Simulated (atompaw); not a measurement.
Pseudopotential generation, with input and output: Pr

System: praseodymium (Pr, Z = 59), core [Kr] 4d10 5s2, reference valence 4f3 5p6 5d0 6s0 6p0 (an ion of charge +2), valence charge 11.
Method: PAW (atompaw) potential, PBE, scalar-relativistic, made with atompaw 4.2.0.5.

### Results in brief

- outcome: generated, with a ghost state
- cutoffs needed: 140 Ry and 230 Ry (the cutoffs, on a coarse ladder, from which the occupation-weighted sum of valence levels, in a spherical-Bessel basis at the reference potential, stays within 10 and 1 mRy of its value at 400 Ry); ghost states and empty shells don't enter this sum
- ghost test: ghost state below the valence levels: s at -60.8 eV (spherical-Bessel basis up to 400 Ry, 20 bohr box)
- lowest eigenvalue of the overlap operator S in a Bessel basis (separate test): 0.33 (s channel)
- overlap eigenvalues printed by atompaw (projector basis): 0.62, 0.649, 1.76, 1.78, 8.33, 22.2, 41, 137
- share of each valence orbital outside the PAW sphere: 6s 73 %, 5p 4 %, 6p 88 %, 5d 31 %, 4f 2 %
- range over which the phases arctan(r u′/u) at the test radius agree within 0.05 rad (a looser test near the poles than one of phase shifts): s: between about -3.5 and 3.5 Ry; p: up to about 4.4 Ry; d: over the whole range computed; f: up to about 4.4 Ry
- valence energy, all-electron and PAW: −479.1487 and −479.1487 Ry
- hardware: 1 CPU thread, shared host
- wall time: 6.3 s

### Remarks

The potential has a bound ghost state, so it can't be used as it stands.

### The input
```
Pr 59
GGA-PBE scalarrelativistic loggrid 2001 logderivrange -5 5 251
6 6 5 4 0 0
6 0 0
6 1 0
5 2 0
4 3 3
0 0 0
c
c
c
c
c
v
c
c
c
v
v
c
c
v
v
3
3.00 1.32 2.70 2.80
y
0.7
n
n
y
0.4
n
y
1.85
n
custom polynom vanderbiltortho sinc
4 -0.5 ultrasoft
3.00
3.00
3.00
3.00
3.00
3.00
1.10
1.10
```

The lines that ask for output files, and the closing END, are left off the end of the input.

Command:
```bash
atompaw < Pr.input > Pr.log
```

### Output
```
 Completed calculations for Pr (AE)

 Exchange-correlation type: GGA, Perdew-Burke-Ernzerhof

 Radial integration grid is logarithmic
 r0 =   1.1407368E-04 h =   6.7303470E-03   n =      2001 rmax =   8.0000000E+01

 Scalar relativistic calculation

 AEatom converged in  31 iterations
   nz     =  59.00
   delta  =       3.603287727135E-15

 All Electron Orbital energies:
  n  l      occupancy      energy
  1  0      2.0000000E+00 -3.0744703E+03
  2  0      2.0000000E+00 -4.9538291E+02
  3  0      2.0000000E+00 -1.0759712E+02
  4  0      2.0000000E+00 -2.2128091E+01
  5  0      2.0000000E+00 -3.8049288E+00
  6  0      0.0000000E+00 -9.6926800E-01
  2  1      6.0000000E+00 -4.4333118E+02
  3  1      6.0000000E+00 -9.1113459E+01
  4  1      6.0000000E+00 -1.6744784E+01
  5  1      6.0000000E+00 -2.5094263E+00
  6  1      0.0000000E+00 -6.9980677E-01
  3  2      1.0000000E+01 -6.7982812E+01
  4  2      1.0000000E+01 -9.0486617E+00
  5  2      0.0000000E+00 -9.9250467E-01
  4  3      3.0000000E+00 -1.0171637E+00

 Total energy
   Total                    :   -18473.45971797692619

 ---
 Completed calculations for Pr (SC)

 Exchange-correlation type: GGA, Perdew-Burke-Ernzerhof

 Radial integration grid is logarithmic
 r0 =   1.1407368E-04 h =   6.7303470E-03   n =      2001 rmax =   8.0000000E+01

 Scalar relativistic calculation

 SCatom converged in   3 iterations
   nz     =  59.00
   delta  =       4.570515506272E-17

 Valence Electron Orbital energies:
  n  l      occupancy      energy
   6  0      0.0000000E+00 -9.6926800E-01
   5  1      6.0000000E+00 -2.5094263E+00
   6  1      0.0000000E+00 -6.9980677E-01
   5  2      0.0000000E+00 -9.9250467E-01
   4  3      3.0000000E+00 -1.0171637E+00

 Total energy
   Total                    :   -18473.45971795241712
   Valence                  :     -479.14867684404027

 PAW parameters:
       lmax =            3
         rc =    3.0171456802732606
        irc =         1514
   rc_shape =    1.3273185448056861
    rc_vloc =    2.7091133226437947
    rc_core =    2.8018348965108939
   Vloc: Non norm-conserving form with l= 4;e=  -5.0000E-01
   Projector type: polynomial pseudization + Vanderbilt ortho.
   Sinc^2 compensation charge shape zeroed at   1.3273E+00

 Number of basis functions     8
 No.   n  nodes  l      Energy         Cp coeff         Occ
  1    6    5    0   -0.9692680E+00  0.1524803E+02  0.0000000E+00
  2  999    6    0    0.7000000E+00  0.6285839E+00  0.0000000E+00
  3    5    3    1   -0.2509426E+01  0.2086423E+01  0.6000000E+01
  4    6    4    1   -0.6998068E+00 -0.6343208E+01  0.0000000E+00
  5    5    2    2   -0.9925047E+00 -0.9670829E+00  0.0000000E+00
  6  999    3    2    0.4000000E+00  0.9965875E-01  0.0000000E+00
  7    4    0    3   -0.1017164E+01 -0.1012183E+01  0.3000000E+01
  8  999    1    3    0.1850000E+01 -0.4231064E+00  0.0000000E+00

 Eigenvalues of overlap operator (in the basis of projectors):
    1        6.19739363E-01
    2        6.49471596E-01
    3        1.76366902E+00
    4        1.78461093E+00
    5        8.33209819E+00
    6        2.22099170E+01
    7        4.09591682E+01
    8        1.37455770E+02

 Orbital leakage outside PAW augmentation regions
   orb  is_core?  %out_of_sphere
   1 0    T           0.00
   2 0    T          -0.00
   3 0    T          -0.00
   4 0    T           0.00
   5 0    T           0.83
   6 0    F          73.46
   2 1    T           0.00
   3 1    T           0.00
   4 1    T           0.00
   5 1    F           3.58
   6 1    F          87.68
   3 2    T           0.00
   4 2    T           0.00
   5 2    F          30.76
   4 3    F           2.26

 Summary of PAW energies
   Total valence energy     :   -479.14867682034077
   Smooth energy            :     92.97262612057621
   One center               :   -572.12130294091696
   Smooth kinetic           :     37.84393025726125
   Vloc energy              :     10.44846449720985
   Smooth exch-corr         :     -5.95639504740374
   One-center xc            :   -425.01728504084235
```

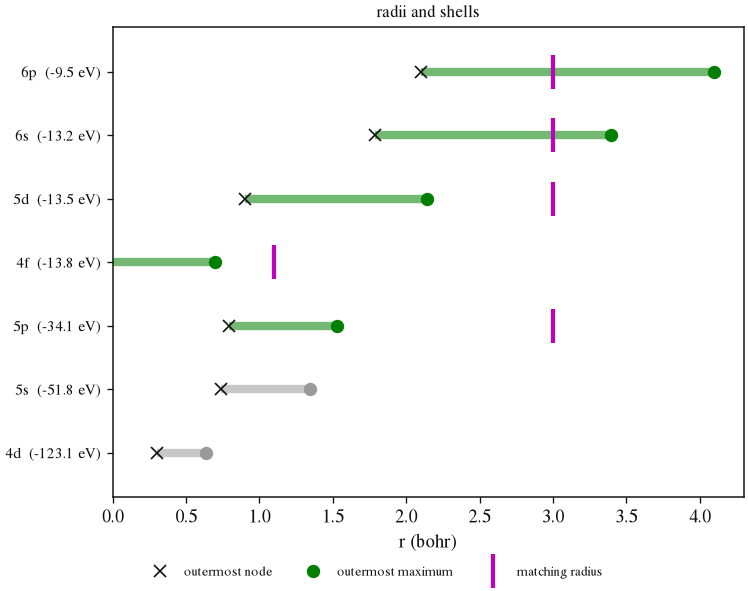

*Outer shells of the all-electron reference atom: each bar runs from the outermost node (or the nucleus) to the outermost maximum of u(r); the tick is the radius chosen for the pseudo-wave. Shells without a tick have no pseudo-wave of their own. Levels, nodes and maxima are from ld1.x, scalar-relativistic.*

- Radii against the shells: 5p: 3.00 bohr, outside the maximum; 4f: 1.10 bohr, outside the maximum; 5d: 3.00 bohr, outside the maximum; 6s: 3.00 bohr, between node and maximum; 6p: 3.00 bohr, between node and maximum.

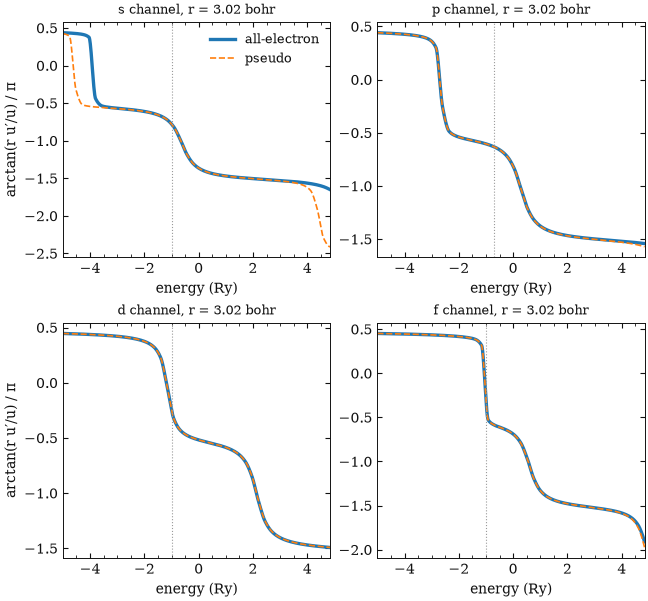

*Unwrapped phase arctan(r u′/u) in units of π against energy, all-electron (solid) and pseudo (dashed); the pseudo phase is matched to the all-electron one at the reference energy. Here u = r R(r). A near-vertical step is a level narrower than the spacing of the points behind the curves. The dotted line marks the reference energy of the channel.*

- First channel to depart above its reference energy: the s channel: its phase error passes 0.05 rad 4.5 Ry above its reference energy, against 5.1 Ry for p.
- Range over which the phases agree within 0.05 rad: s: between about -3.5 and 3.5 Ry; p: up to about 4.4 Ry; d: over the whole range drawn; f: up to about 4.4 Ry. The potential isn't sound: its ghost test gives ghost state below the valence levels: s at -60.8 eV.

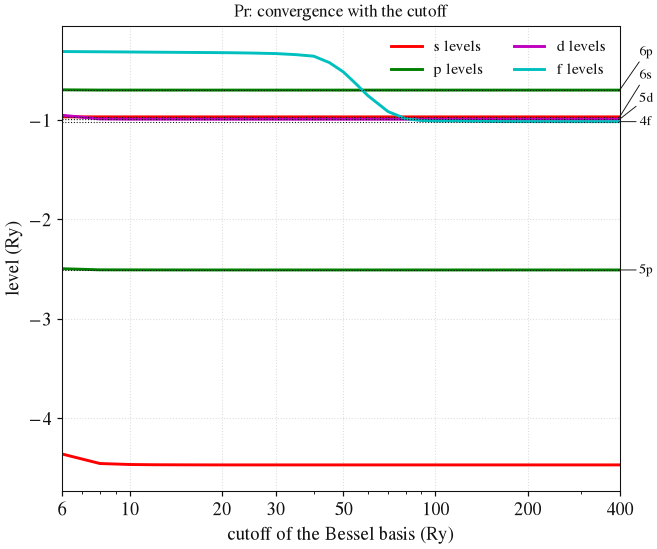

*The pseudo-atom Hamiltonian at the reference potential is diagonalised in spherical Bessel functions (20 bohr box) up to the cutoff. Curves: the lowest levels of each channel that holds a bound state. Dotted lines: the all-electron valence levels.*

- Ghost states: ghost state below the valence levels: s at -60.8 eV. A ghost is a state of the pseudo-atom that lies below a valence level of its channel, or is bound in a channel without one, and matches no all-electron valence level; bound levels above the valence ones can be real empty states. In Ry: s -4.47.
- All-electron valence levels: 6s: -0.97 Ry; 5p: -2.51 Ry; 6p: -0.70 Ry; 5d: -0.99 Ry; 4f: -1.02 Ry.
- Onset of the ghost: the lowest s curve lies clearly below the lowest valence level of its channel already at the lowest cutoff, 6 Ry, and ends at -4.47 Ry.

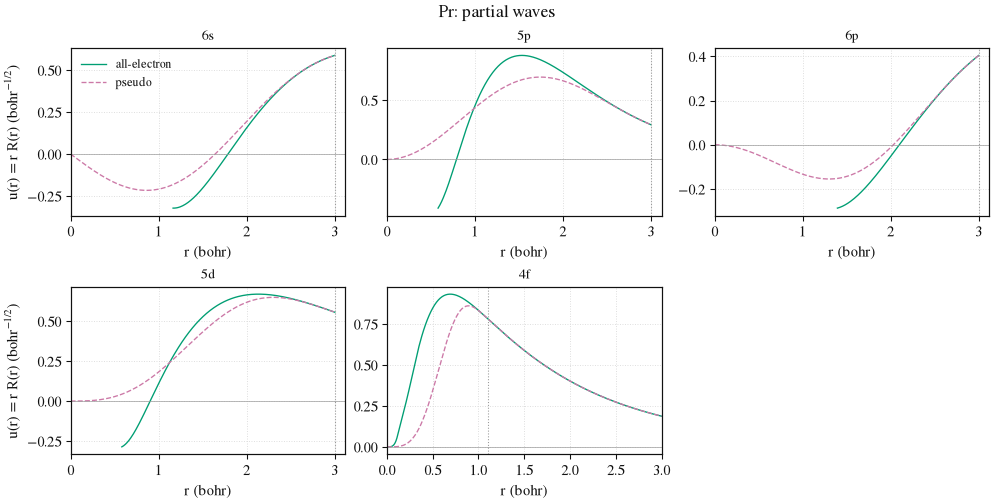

*All-electron valence functions (solid) with their pseudo partners (dashed). Dotted lines mark the matching radii. The innermost oscillations of some all-electron curves aren't drawn.*

Pseudo-waves: 6s has a node at about 1.6 bohr; 5p has no node; 6p has a node at about 2.0 bohr; 5d has no node; 4f has no node. A node in 6p is allowed, since a lower shell of the same l is also in the valence. The node in 6s is a flaw: the lowest valence state of a channel should be nodeless.
